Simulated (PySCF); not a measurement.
**W⁻: atomic calculation**

- system: W⁻, configuration 1s2 2s2 2p6 3s2 3p6 3d10 4s2 4p6 4d10 4f14 5s2 5p6 5d5 6s2, multiplicity 6.
- method: unrestricted wB97X-V, aug-cc-pVDZ-PP with ECP60, scalar-relativistic core potential (PySCF)

## Input file
```python
from pyscf import gto, scf, dft, mp, cc
mol = gto.M(atom="W 0 0 0", charge=-1, spin=5, symmetry="D2h",
            basis="aug-cc-pVDZ-PP",
            ecp="aug-cc-pVDZ-PP")
mf = dft.UKS(mol, xc="WB97X_V")
mf.irrep_nelec = {'Ag': (4, 2), 'B1g': (1, 0), 'B2g': (1, 0), 'B3g': (1, 0), 'B1u': (1, 1), 'B2u': (1, 1), 'B3u': (1, 1)}
mf.kernel()
```

The script is an equivalent of what the driver set up; the driver started from orbitals of its own, so the log can be shorter than this script's would be, and it computed the properties (radii, ⟨L²⟩, response) afterwards. It held the occupations shell by shell, which the script's counts by irreducible representation don't always enforce.

## Log (extracts)
```
damping factor = 0
level_shift factor = 0
DIIS = <class 'pyscf.scf.diis.CDIIS'>
diis_start_cycle = 1
diis_space = 10
diis_damp = 0
SCF conv_tol = 1e-09
SCF conv_tol_grad = None
number electrons alpha = 10  beta = 5
XC functionals = WB97X_V
    N. Mardirossian and M. Head-Gordon.,  Phys. Chem. Chem. Phys. 16, 9904-9924 (2014)
NLC functional = WB97X_V
cycle= 1 E= -67.2560606898799  delta_E= -0.0142  |g|= 0.0322  |ddm|= 0.83
cycle= 2 E= -67.2610217180308  delta_E= -0.00496  |g|= 0.0217  |ddm|= 0.326
cycle= 3 E= -67.2627310326141  delta_E= -0.00171  |g|= 0.0123  |ddm|= 0.171
cycle= 4 E= -67.264206762527  delta_E= -0.00148  |g|= 0.0034  |ddm|= 0.248
cycle= 5 E= -67.2642526190118  delta_E= -4.59e-05  |g|= 0.00147  |ddm|= 0.0351
cycle= 6 E= -67.2642574897441  delta_E= -4.87e-06  |g|= 0.000189  |ddm|= 0.0125
cycle= 7 E= -67.2642576998158  delta_E= -2.1e-07  |g|= 3.88e-05  |ddm|= 0.00174
cycle= 8 E= -67.2642577102176  delta_E= -1.04e-08  |g|= 4.19e-06  |ddm|= 0.000546
cycle= 9 E= -67.2642577103053  delta_E= -8.77e-11  |g|= 7.38e-07  |ddm|= 5.21e-05
converged SCF energy = -67.2642577103053  <S^2> = 8.7979808  2S+1 = 6.0159723
```

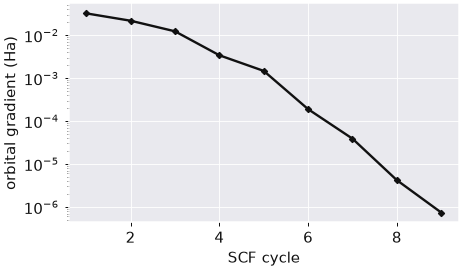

Fig. 1: Convergence: orbital gradient against the SCF cycle. The residual falls at every step. It goes from 0.032 to 7.4×10⁻⁷ in 9 steps.

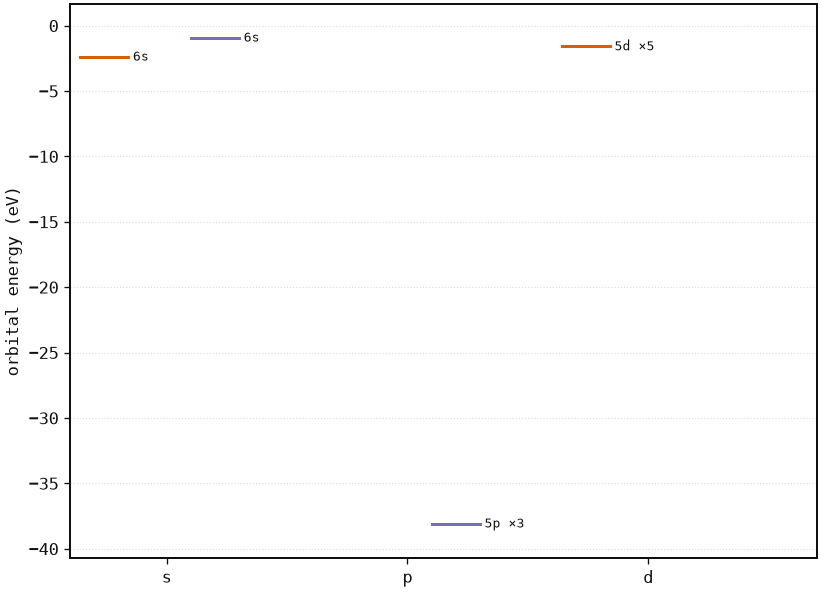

Fig. 2: Orbital energies of the mean field, from the top down to −38.1 eV, by angular momentum, α spin at the left of each column and β at the right; ×n counts the orbitals under one label. The highest filled orbital is 6s β at −0.974 eV, the lowest empty one p β at 3.49 eV.

## Summary

```
                                                quantity                      value
                                                 outcome                  converged
total energy (valence electrons, under a core potential)         −67.264258 hartree
                                                    ⟨S²⟩                      8.798
                                          SCF iterations                          9
                                                hardware  1 CPU thread, shared host
                                                CPU time    1.8 s (integrals apart)
```
